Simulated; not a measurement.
# Hf2Pt: one candidate structure, part 2 of 3

Aim: relax Hf2Pt from this start, rutile type (P4_2/mnm, No. 136), and see where it ends.

DFT PBE, scalar-relativistic, plane waves, PAW. The steps go on from the part before.

## Step 3: Rough relaxation on the coarse mesh

Contents of input.yaml:

```yaml
crystal:
  lattice:
    - [5.6395017252, 0.0, 0.0]
    - [0.0, 5.6395017252, 0.0]
    - [0.0, 0.0, 3.6324087081]
  atoms:
    - { symbol: Hf, position: [0.306, 0.306, 0.0] }
    - { symbol: Hf, position: [0.194, 0.806, 0.5] }
    - { symbol: Hf, position: [0.694, 0.694, 0.0] }
    - { symbol: Hf, position: [0.806, 0.194, 0.5] }
    - { symbol: Pt, position: [0.0, 0.0, 0.0] }
    - { symbol: Pt, position: [0.5, 0.5, 0.5] }
basis:
  ecutwfc: 420
kpoints:
  mp_grid: { grid: [4, 4, 6] }
hamiltonian:
  xc: pbe
scf:
  occupations: { method: gaussian, width: 0.1 }
  lower_state_search: "off"
output:
  forces: true
  stress: true
  eigenvalues: true
relax:
  adjacent_minimum: "off"
  f_tol: 0.04
  max_steps: 70
  cell: { stress_tol: 0.4 }
```

On the command line:

```sh
$ dft run input.yaml --threads 1 --pin off --max-ram 2560MiB --backend cpu --events-out ev --progress --plain --runs-dir out
```

Log:

```text
Warning: RAYON_NUM_THREADS=1 ignored (pool sized by the plan → 1); use --threads N
Engine: dft, x86_64-unknown-linux-gnu
Pseudopotentials: kind: paw
Pseudopotential: Hf, paw, valence charge 26, recommended cutoff 420 eV (normal), Hf.paw
Pseudopotential: Pt, paw, valence charge 18, recommended cutoff 420 eV (normal), Pt.paw
Functional definition: PBE
  parameter kappa = 0.804
  parameter beta = 0.06672455060314922
  exchange = pbe_x(kappa = kappa, mu = beta*pi^2/3)
  correlation = pbe_c(beta = beta)
Crystal: 6 atoms, lattice volume = 115.525 Å³
Basis set: ecut = 420 eV, 2257 PW (Γ), exchange–correlation on 80×80×50 points (8 copies of the dense FFT grid, shifted against one another)
Bands: 84, of which v1, the nominal top of the filled ones, is band 70 counted from 1 (69 counted from 0)
Symmetry: 16 space group operations
Space group: P42/mnm (ITA 136), of the structure as read, at distance tolerance 4.9e-5 Å
k-points: 24 of 96
Non-local potential: Hf, projectors of the file, l = 0: 3, l = 1: 2, l = 2: 2, l = 3: 3
Non-local potential: Pt, projectors of the file, l = 0: 3, l = 1: 2, l = 2: 2, l = 3: 1
PAW form: soft (Blöchl's): semilocal exchange-correlation on the pseudo side does not see the compensation charge
PAW one-centre angular grid: Hf, 590 points (default); XC on 64 Gauss nodes
PAW one-centre angular grid: Pt, 590 points (default); XC on 64 Gauss nodes
Initial density: superposition of atomic densities (neutral atoms: chi_scale 0, normalization atom), corrected by the library's trained network
Initial wavefunctions: pseudopotential atomic-orbital guess
Functional: x = pbe(κ = 0.804, μ = 0.2195149727645171), c = pbe(β = 0.06672455060314922)
SCF iter   1: F=—  HF=-87927.130792 eV  |F-HF|=—  |Δ(HF+E_count)|=         —  Δρ=9.40e-3  dr2=1.44e-1  ethr=1.77e-3  ⟨swp⟩=5.0  Hψ=6177  notcnv=0  defer=14
preconditioner: auto → Kerker (q_TF=auto, 2.817 Å⁻¹)  [metal: Δε(μ)=0.071 eV  Ē_g=16.332 eV  σ=0.100 eV  W_gap=0.38  n_scr=38 (ndim 8)  ℏωp=37.2 eV  f_vac=0.000  D(μ)=4.60/eV (n_scr^D=38)]
SCF iter   2: F=—  HF=-87927.103223 eV  |F-HF|=—  |Δ(HF+E_count)|=   2.76e-2  Δρ=5.76e-3  dr2=6.87e-2  ethr=1.03e-4  ⟨swp⟩=1.0  Hψ=2328  notcnv=0  defer=23
SCF iter   3: F=—  HF=-87927.085075 eV  |F-HF|=—  |Δ(HF+E_count)|=   1.81e-2  Δρ=1.60e-3  dr2=6.67e-3  ethr=4.91e-5  ⟨swp⟩=3.0  Hψ=3455  notcnv=0  defer=23
SCF iter   4: F=—  HF=-87927.082809 eV  |F-HF|=—  |Δ(HF+E_count)|=   2.27e-3  Δρ=8.91e-4  dr2=1.09e-3  ethr=4.77e-6  ⟨swp⟩=2.0  Hψ=3498  notcnv=0  defer=23
SCF iter   5: F=—  HF=-87927.081864 eV  |F-HF|=—  |Δ(HF+E_count)|=   9.45e-4  Δρ=4.34e-4  dr2=2.50e-4  ethr=7.80e-7  ⟨swp⟩=2.0  Hψ=3494  notcnv=0  defer=23
SCF iter   6: F=—  HF=-87927.081800 eV  |F-HF|=—  |Δ(HF+E_count)|=   6.41e-5  Δρ=1.23e-4  dr2=1.67e-5  ethr=1.79e-7  ⟨swp⟩=2.0  Hψ=2175  notcnv=0  defer=23
SCF iter   7: F=—  HF=-87927.081806 eV  |F-HF|=—  |Δ(HF+E_count)|=   5.61e-6  Δρ=3.48e-5  dr2=1.48e-6  ethr=1.19e-8  ⟨swp⟩=2.0  Hψ=3430  notcnv=0  defer=32
SCF iter   8: F=—  HF=-87927.081806 eV  |F-HF|=—  |Δ(HF+E_count)|=   1.16e-7  Δρ=9.58e-6  dr2=9.64e-8  ethr=7.14e-11  ⟨swp⟩=7.7  Hψ=9669  notcnv=0
SCF iter   9: F=-87927.081806 eV  HF=-87927.081806 eV  |F-HF|=5.65e-9  |Δ(HF+E_count)|=   4.49e-8  Δρ=2.55e-6  dr2=9.44e-9  ethr=6.88e-11  ⟨swp⟩=4.2  Hψ=6746  notcnv=0
SCF 1 converged in 9 iterations: F = -87927.081806 eV  dr2 = 9.44e-9
relax step   1: F+E_penalty+E_count = -87927.08180574 eV  Δ(F+E_penalty+E_count) = +0.000e0 eV  max|allowed force component| = 1.746e0 eV/Å  Δτ_max = 0.0000 Å  P = +56.438 GPa  Ω = 115.525 Å³  (9 SCF iters, dr2 threshold 1.00e-7 eV, accepted)
Crystal: 6 atoms, lattice volume = 131.948 Å³
Basis set: ecut = 420 eV, 2601 PW (Γ), exchange–correlation on 80×80×50 points (8 copies of the dense FFT grid, shifted against one another)
Initial density: handed on by an earlier stage of this run
Initial wavefunctions: those handed on with the density
iter 1 solved again at ethr=8.72e-4 eV; its pass at ethr=3.10e-3 eV (dr2=1.22e0 eV) is discarded
SCF iter   1: F=—  HF=-87931.413953 eV  |F-HF|=—  |Δ(HF+E_count)|=         —  Δρ=2.22e-2  dr2=1.23e0  ethr=8.72e-4  ⟨swp⟩=1.3  Hψ=10366  notcnv=0
preconditioner: auto → Kerker (q_TF=auto, 2.755 Å⁻¹)  [metal: Δε(μ)=0.051 eV  Ē_g=15.951 eV  σ=0.100 eV  W_gap=0.27  n_scr=46 (ndim 8)  ℏωp=34.8 eV  f_vac=0.000  D(μ)=5.67/eV (n_scr^D=46)]
SCF iter   2: F=—  HF=-87931.176148 eV  |F-HF|=—  |Δ(HF+E_count)|=   2.38e-1  Δρ=8.90e-3  dr2=1.32e-1  ethr=8.72e-4  ⟨swp⟩=2.2  Hψ=2778  notcnv=0
SCF iter   3: F=—  HF=-87931.148819 eV  |F-HF|=—  |Δ(HF+E_count)|=   2.73e-2  Δρ=4.45e-3  dr2=2.73e-2  ethr=9.41e-5  ⟨swp⟩=2.0  Hψ=3192  notcnv=0
SCF iter   4: F=—  HF=-87931.138328 eV  |F-HF|=—  |Δ(HF+E_count)|=   1.05e-2  Δρ=2.11e-3  dr2=4.99e-3  ethr=1.95e-5  ⟨swp⟩=2.0  Hψ=3410  notcnv=0
SCF iter   5: F=—  HF=-87931.136302 eV  |F-HF|=—  |Δ(HF+E_count)|=   2.03e-3  Δρ=6.07e-4  dr2=5.79e-4  ethr=3.57e-6  ⟨swp⟩=2.0  Hψ=3496  notcnv=0
SCF iter   6: F=—  HF=-87931.136258 eV  |F-HF|=—  |Δ(HF+E_count)|=   4.33e-5  Δρ=1.36e-4  dr2=3.62e-5  ethr=4.14e-7  ⟨swp⟩=2.0  Hψ=3172  notcnv=0
SCF iter   7: F=—  HF=-87931.136228 eV  |F-HF|=—  |Δ(HF+E_count)|=   2.98e-5  Δρ=3.82e-5  dr2=2.48e-6  ethr=2.59e-8  ⟨swp⟩=2.0  Hψ=3563  notcnv=0
SCF iter   8: F=—  HF=-87931.136227 eV  |F-HF|=—  |Δ(HF+E_count)|=   1.43e-6  Δρ=1.05e-5  dr2=2.37e-7  ethr=4.29e-10  ⟨swp⟩=9.9  Hψ=10323  notcnv=0
SCF iter   9: F=-87931.136227 eV  HF=-87931.136227 eV  |F-HF|=4.38e-9  |Δ(HF+E_count)|=   3.75e-7  Δρ=3.05e-6  dr2=1.59e-8  ethr=1.69e-10  ⟨swp⟩=4.3  Hψ=7231  notcnv=0
SCF 2 converged in 9 iterations: F = -87931.136227 eV  dr2 = 1.59e-8
relax step   2: F+E_penalty+E_count = -87931.13622667 eV  Δ(F+E_penalty+E_count) = -4.054e0 eV  max|allowed force component| = 4.173e-1 eV/Å  Δτ_max = 0.0420 Å  P = +21.210 GPa  Ω = 131.948 Å³  energy of the carried Pulay correction = -1.053e-2 eV  (9 SCF iters, dr2 threshold 6.00e-7 eV, accepted)
Crystal: 6 atoms, lattice volume = 144.237 Å³
Basis set: ecut = 420 eV, 2809 PW (Γ), exchange–correlation on 80×80×50 points (8 copies of the dense FFT grid, shifted against one another)
iter 1 solved again at ethr=4.67e-4 eV; its pass at ethr=3.10e-3 eV (dr2=6.53e-1 eV) is discarded
SCF iter   1: F=—  HF=-87932.279289 eV  |F-HF|=—  |Δ(HF+E_count)|=         —  Δρ=1.52e-2  dr2=6.62e-1  ethr=4.67e-4  ⟨swp⟩=2.8  Hψ=9531  notcnv=0
preconditioner: auto → Kerker (q_TF=auto, 2.715 Å⁻¹)  [metal: Δε(μ)=0.044 eV  Ē_g=15.820 eV  σ=0.100 eV  W_gap=0.24  n_scr=46 (ndim 8)  ℏωp=33.3 eV  f_vac=0.000  D(μ)=7.17/eV (n_scr^D=66)]
SCF iter   2: F=—  HF=-87932.154064 eV  |F-HF|=—  |Δ(HF+E_count)|=   1.25e-1  Δρ=5.22e-3  dr2=4.74e-2  ethr=4.67e-4  ⟨swp⟩=2.0  Hψ=2755  notcnv=0
SCF iter   3: F=—  HF=-87932.145317 eV  |F-HF|=—  |Δ(HF+E_count)|=   8.75e-3  Δρ=2.72e-3  dr2=8.63e-3  ethr=3.39e-5  ⟨swp⟩=2.1  Hψ=3208  notcnv=0
SCF iter   4: F=—  HF=-87932.143562 eV  |F-HF|=—  |Δ(HF+E_count)|=   1.76e-3  Δρ=5.97e-4  dr2=3.97e-4  ethr=6.17e-6  ⟨swp⟩=2.0  Hψ=3446  notcnv=0
SCF iter   5: F=—  HF=-87932.143083 eV  |F-HF|=—  |Δ(HF+E_count)|=   4.79e-4  Δρ=2.27e-4  dr2=1.03e-4  ethr=2.83e-7  ⟨swp⟩=3.0  Hψ=4190  notcnv=0
SCF iter   6: F=—  HF=-87932.143002 eV  |F-HF|=—  |Δ(HF+E_count)|=   8.10e-5  Δρ=1.31e-4  dr2=2.92e-5  ethr=7.38e-8  ⟨swp⟩=2.0  Hψ=3523  notcnv=0
SCF iter   7: F=—  HF=-87932.142996 eV  |F-HF|=—  |Δ(HF+E_count)|=   6.51e-6  Δρ=2.04e-5  dr2=1.17e-6  ethr=2.09e-8  ⟨swp⟩=2.5  Hψ=3554  notcnv=0
SCF iter   8: F=-87932.142996 eV  HF=-87932.142996 eV  |F-HF|=2.26e-7  |Δ(HF+E_count)|=   1.63e-7  Δρ=1.32e-5  dr2=3.32e-7  ethr=4.29e-10  ⟨swp⟩=8.4  Hψ=8720  notcnv=0
SCF 3 converged in 8 iterations: F = -87932.142996 eV  dr2 = 3.32e-7
relax step   3: F+E_penalty+E_count = -87932.14299550 eV  Δ(F+E_penalty+E_count) = -1.007e0 eV  max|allowed force component| = 7.311e-3 eV/Å  Δτ_max = 0.0226 Å  P = +5.746 GPa  Ω = 144.237 Å³  energy of the carried Pulay correction = -1.754e-2 eV  (8 SCF iters, dr2 threshold 6.00e-7 eV, accepted)
[... 12 lines left out ...]
relax step   4: F+E_penalty+E_count = -87932.24628135 eV  Δ(F+E_penalty+E_count) = -1.033e-1 eV  max|allowed force component| = 2.274e-2 eV/Å  Δτ_max = 0.0075 Å  P = -1.024 GPa  Ω = 151.910 Å³  energy of the carried Pulay correction = -2.160e-2 eV  (7 SCF iters, dr2 threshold 6.00e-7 eV, accepted)
[... 12 lines left out ...]
relax step   5: F+E_penalty+E_count = -87932.25189088 eV  Δ(F+E_penalty+E_count) = -5.610e-3 eV  max|allowed force component| = 8.604e-3 eV/Å  Δτ_max = 0.0096 Å  P = -0.016 GPa  Ω = 150.733 Å³  energy of the carried Pulay correction = -2.099e-2 eV  (7 SCF iters, dr2 threshold 6.00e-7 eV, accepted)
[... 12 lines left out ...]
relax step   6: F+E_penalty+E_count = -87932.28709224 eV  Δ(F+E_penalty+E_count) = -3.520e-2 eV  max|allowed force component| = 6.661e-3 eV/Å  Δτ_max = 0.0000 Å  P = +0.337 GPa  Ω = 150.733 Å³  stress off target by 4.25e-1 GPa  SCF on the basis re-selected at this cell (its energy is not comparable with the rows above)  (7 SCF iters)
[... 11 lines left out ...]
relax step   7: F+E_penalty+E_count = -87932.28758620 eV  Δ(F+E_penalty+E_count) = -4.940e-4 eV  max|allowed force component| = 1.689e-4 eV/Å  Δτ_max = 0.0034 Å  P = +0.004 GPa  Ω = 151.176 Å³  energy of the carried Pulay correction = -1.551e-4 eV  (6 SCF iters, dr2 threshold 4.52e-7 eV, accepted)
iter 1 solved again at ethr=5.45e-8 eV; its pass at ethr=3.10e-3 eV (dr2=7.63e-5 eV) is discarded
SCF iter   1: F=—  HF=-87932.287734 eV  |F-HF|=—  |Δ(HF+E_count)|=         —  Δρ=2.60e-5  dr2=9.87e-8  ethr=5.45e-8  ⟨swp⟩=3.0  Hψ=11372  notcnv=0
preconditioner: auto → Kerker (q_TF=auto, 2.694 Å⁻¹)  [metal: Δε(μ)=0.011 eV  Ē_g=15.778 eV  σ=0.100 eV  W_gap=0.06  n_scr=46 (ndim 8)  ℏωp=32.5 eV  f_vac=0.000  D(μ)=7.71/eV (n_scr^D=66)]
SCF iter   2: F=—  HF=-87932.287735 eV  |F-HF|=—  |Δ(HF+E_count)|=   2.46e-7  Δρ=1.36e-5  dr2=5.53e-8  ethr=7.05e-11  ⟨swp⟩=2.2  Hψ=3686  notcnv=0
SCF iter   3: F=—  HF=-87932.287735 eV  |F-HF|=—  |Δ(HF+E_count)|=   8.18e-7  Δρ=7.94e-6  dr2=2.69e-8  ethr=3.95e-11  ⟨swp⟩=2.0  Hψ=3050  notcnv=0
SCF iter   4: F=—  HF=-87932.287736 eV  |F-HF|=—  |Δ(HF+E_count)|=   3.68e-7  Δρ=2.38e-6  dr2=5.39e-9  ethr=1.92e-11  ⟨swp⟩=2.0  Hψ=2134  notcnv=0
SCF iter   5: F=-87932.287736 eV  HF=-87932.287736 eV  |F-HF|=3.78e-10  |Δ(HF+E_count)|=   2.92e-8  Δρ=4.28e-7  dr2=3.71e-10  ethr=2.74e-12  ⟨swp⟩=3.8  Hψ=5953  notcnv=0
SCF 8 converged in 5 iterations: F = -87932.287736 eV  dr2 = 3.71e-10
relax step   8: F+E_penalty+E_count = -87932.28773574 eV  Δ(F+E_penalty+E_count) = -1.495e-4 eV  max|allowed force component| = 1.940e-4 eV/Å  Δτ_max = 0.0000 Å  P = +0.003 GPa  Ω = 151.176 Å³  stress off target by 1.24e-2 GPa  SCF on the basis re-selected at this cell (its energy is not comparable with the rows above)  (5 SCF iters)
basis re-selected at this cell: Δ(F+E_penalty+E_count) = -1.495e-4 eV, ΔP = -0.001 GPa vs the last step (what re-selecting the basis moved, of the pressure what is left beyond the Pulay correction that the steps carried, after the strain that the cell walked since its last selection, with what the two solves' SCF thresholds leave and, on support functions, any second-order correction that the steps lacked; it is no measure of the basis error at this ecutwfc). This SCF's stress stands 1.24e-2 GPa from its target on what of the cell is left free (relax.cell.stress_tol is 4.00e-1 GPa) and its largest allowed force component is 1.94e-4 eV/Å (relax.f_tol is 4.00e-2 eV/Å): within both
SCF converged after 5 iterations
Free energy (F): -87932.287736 eV
Harris-Foulkes:  -87932.287736 eV  (|F-HF|=3.78e-10)
Internal energy: -87932.249166 eV  (E = F + TS)
E sigma→0 (E₀):  -87932.268451 eV
Entropy (-TS):   -0.038570 eV (-6.428 meV/atom)
Fermi energy:    16.199394 eV
--- Per-component energies (eV) ---
  E_band       = -886.084723
  E_kinetic    = 2957.811820
  E_local      = -28312.072550  (includes V_loc(G=0)·N_el)
  E_nonlocal   = -4584.861075
  E_hartree    = 12800.159168
  E_xc         = -1720.182980
  E_vxc        = -1665.287776  (∫ρ·V_xc dr)
  E_paw        = -46615.103200  (= ΣΔE_a)
  E_vpaw       = 5118.007411  (= ΣTr[D̂ρ^β])
  E_aug_tail   = 0.000372  (compensation charges beyond the density's cutoff)
  E_ewald      = -22458.000722
  E_smearing   = -0.038570  (= −TS)
  E_closure    = -0.000000  (closes the sum)
  Σ components = -87932.287736   (vs F -87932.287736, Δ=0.00e0)
--- Forces (eV/Å), atoms counted from 1 ---
  atom   1  Hf     0.00019401     0.00019401     0.00000000
  atom   2  Hf    -0.00019401     0.00019401     0.00000000
  atom   3  Hf    -0.00019401    -0.00019401     0.00000000
  atom   4  Hf     0.00019401    -0.00019401     0.00000000
  atom   5  Pt     0.00000000     0.00000000     0.00000000
  atom   6  Pt     0.00000000     0.00000000     0.00000000
  max |Σ_I F_I| component: 1.04e-17 eV/Å
--- Stress (GPa, compression-positive) ---
       -0.002138       0.000000       0.000000
        0.000000      -0.002138       0.000000
        0.000000       0.000000       0.012433
  P = ⅓ Tr σ = 0.0027 GPa (0.027 kbar)
--- Band table (eV; the first three rows and the last of 24) ---
  k-point 0: bands = ["-83.3617", "-83.3617", "-46.6738", "-46.6689", "-46.6689", "-46.6663", "-37.6323", "-37.6323", "-37.5869", "-37.5866", "-37.5107", "-37.5107", "-15.4195", "-15.3734", "-15.3734", "-15.3567", "-15.3116", "-15.2900", "-15.2719", "-15.2719", "-15.2466", "-15.2237", "-15.1650", "-15.1650", "3.3336", "3.3350", "3.3358", "3.3369", "3.3369", "3.3378", "3.3378", "3.3430", "3.3599", "3.3634", "3.3715", "3.3715", "3.3776", "3.3803", "3.3803", "3.3858", "3.3858", "3.3882", "3.3918", "3.3960", "3.4099", "3.4134", "3.4231", "3.4304", "3.4304", "3.4313", "3.4313", "3.4323", "8.4397", "10.3359", "11.1252", "11.1252", "11.1508", "11.1886", "11.5840", "11.7012", "11.8844", "12.0104", "12.0104", "12.1559", "12.8753", "12.8753", "14.9070", "15.2985", "16.3528", "16.4137", "16.4137", "16.6114", "17.0526", "17.8109", "17.8109", "18.3555", "18.5592", "18.5592", "18.5933", "19.4896", "19.5585", "19.7200", "19.7470", "19.7470"]
  k-point 1: bands = ["-83.3617", "-83.3617", "-46.6735", "-46.6686", "-46.6686", "-46.6670", "-37.6322", "-37.6322", "-37.5867", "-37.5863", "-37.5115", "-37.5115", "-15.4116", "-15.3714", "-15.3714", "-15.3476", "-15.3180", "-15.2947", "-15.2738", "-15.2738", "-15.2492", "-15.2405", "-15.1695", "-15.1695", "3.3345", "3.3350", "3.3359", "3.3366", "3.3366", "3.3383", "3.3383", "3.3409", "3.3611", "3.3640", "3.3709", "3.3709", "3.3776", "3.3807", "3.3807", "3.3861", "3.3861", "3.3867", "3.3923", "3.3958", "3.4120", "3.4151", "3.4210", "3.4278", "3.4278", "3.4286", "3.4319", "3.4319", "8.7881", "10.4578", "11.0127", "11.0127", "11.3375", "11.3991", "11.5491", "11.6394", "11.8600", "11.8906", "11.8906", "12.1592", "13.4710", "13.4710", "14.5590", "15.5246", "16.3176", "16.3176", "16.3573", "16.5134", "16.6186", "17.8268", "17.8268", "17.8395", "18.6113", "18.6817", "18.6817", "19.1872", "19.2871", "19.2871", "19.3161", "19.5867"]
  k-point 2: bands = ["-83.3617", "-83.3617", "-46.6726", "-46.6688", "-46.6678", "-46.6678", "-37.6321", "-37.6321", "-37.5862", "-37.5859", "-37.5131", "-37.5131", "-15.3903", "-15.3669", "-15.3669", "-15.3363", "-15.3312", "-15.2937", "-15.2810", "-15.2769", "-15.2769", "-15.2561", "-15.1797", "-15.1797", "3.3328", "3.3360", "3.3360", "3.3367", "3.3377", "3.3380", "3.3393", "3.3393", "3.3635", "3.3649", "3.3693", "3.3693", "3.3781", "3.3822", "3.3822", "3.3832", "3.3862", "3.3862", "3.3934", "3.3952", "3.4164", "3.4165", "3.4187", "3.4210", "3.4253", "3.4253", "3.4305", "3.4305", "9.7285", "10.7307", "11.0005", "11.0005", "11.4778", "11.5182", "11.6075", "11.6075", "11.6186", "11.8410", "11.9246", "12.0755", "14.1057", "14.6955", "14.6955", "15.1273", "15.8499", "16.0657", "16.0657", "16.4447", "16.6431", "17.0102", "17.9385", "17.9385", "18.2234", "18.2234", "18.4961", "18.6192", "18.9563", "18.9982", "18.9982", "19.1043"]
  k-point 23: bands = ["-83.3617", "-83.3617", "-46.6708", "-46.6708", "-46.6676", "-46.6676", "-37.6320", "-37.6320", "-37.5858", "-37.5858", "-37.5140", "-37.5140", "-15.3938", "-15.3938", "-15.3544", "-15.3544", "-15.3479", "-15.3479", "-15.2571", "-15.2571", "-15.2396", "-15.2396", "-15.1851", "-15.1851", "3.3343", "3.3343", "3.3358", "3.3358", "3.3378", "3.3378", "3.3399", "3.3399", "3.3648", "3.3648", "3.3693", "3.3693", "3.3817", "3.3817", "3.3836", "3.3836", "3.3855", "3.3855", "3.3928", "3.3928", "3.4139", "3.4139", "3.4213", "3.4213", "3.4248", "3.4248", "3.4291", "3.4291", "10.8747", "10.8747", "11.1403", "11.1403", "11.2462", "11.2462", "11.5195", "11.5195", "11.6437", "11.6437", "12.2279", "12.2279", "13.8589", "13.8589", "14.5508", "14.5508", "15.7062", "15.7062", "17.1967", "17.1967", "17.4020", "17.4020", "17.4776", "17.4776", "17.8285", "17.8285", "18.6894", "18.6894", "19.0737", "19.0737", "19.4566", "19.4566"]
--- Relaxed structure (6 steps of the walk, 6 accepted, 2 SCFs on fresh bases) ---
  F+E_penalty+E_count = -87932.28773574 eV   max|allowed force component| = 1.940e-4 eV/Å   (the final SCF, on the basis selected at the relaxed cell)
  cell:  # Å, volume = 151.1757 Å³
    - [6.138888125631276, 4.460181067299072e-34, 0.0]
    - [4.460181067299072e-34, 6.138888125631277, 0.0]
    - [0.0, 0.0, 4.011460901785702]
  atoms:
    - { symbol: Hf, position: [0.3004654941884918, 0.30046549418849183, 0.0] }
    - { symbol: Hf, position: [0.1995345058115082, 0.800465494188492, 0.49999999999999994] }
    - { symbol: Hf, position: [0.6995345058115081, 0.6995345058115082, 0.0] }
    - { symbol: Hf, position: [0.800465494188492, 0.1995345058115082, 0.49999999999999994] }
    - { symbol: Pt, position: [5.126704333426102e-19, -1.538011300027829e-19, 0.0] }
    - { symbol: Pt, position: [0.5, 0.5, 0.49999999999999994] }
```

Run time: 2.5 min. Hardware: 1 thread of Intel Xeon Platinum 8375C at 2.90GHz (Ice Lake), shared host; peak memory 0.63 GiB.

Relaxation path:

```csv
step,E - E(step 1) (eV/cell),largest force component (eV/Å),pressure (GPa),volume (Å³)
1,0.0000,1.7462,56.44,115.53
2,-4.0544,0.4173,21.21,131.95
3,-5.0612,0.0073,5.75,144.24
4,-5.1645,0.0227,-1.02,151.91
5,-5.1701,0.0086,-0.02,150.73
6,-5.2053,0.0067,0.34,150.73
7,-5.2058,0.0002,0.00,151.18
8,-5.2059,0.0002,0.00,151.18
```

Step 1 is the start. Steps 6, 8 each repeat the geometry before them on a plane-wave basis chosen anew, so the energy can jump there without any move.

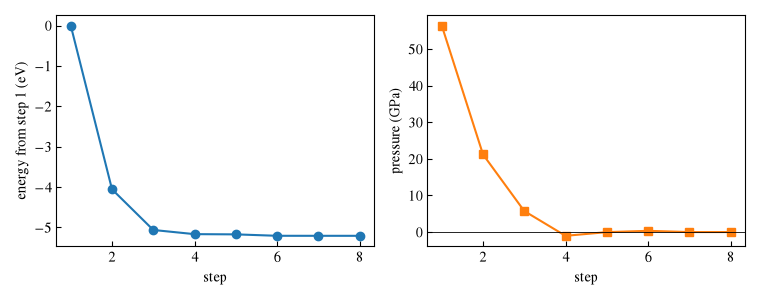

Energy and pressure along the relaxation.

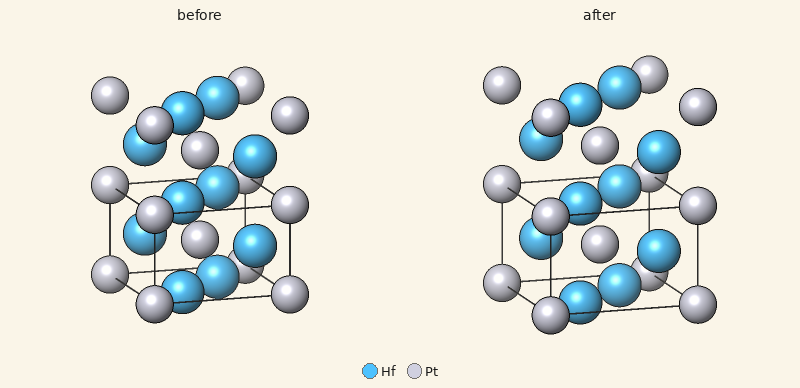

Before and after, at one scale.

|  | before | after | change |
| --- | --- | --- | --- |
| a (Å) | 5.640 | 6.139 | +8.9 % |
| b (Å) | 5.640 | 6.139 | +8.9 % |
| c (Å) | 3.632 | 4.011 | +10.4 % |
| volume (Å³/atom) | 19.25 | 25.20 | +30.9 % |
| shortest distance (Å) | 2.386 | 2.609 | +9.3 % |
| space group (0.01 Å) | P4_2/mnm | P4_2/mnm | same |

The run keeps the 16 symmetry operations of the start, so it could not have lowered the symmetry.

(Continued in part 3 of 3.)
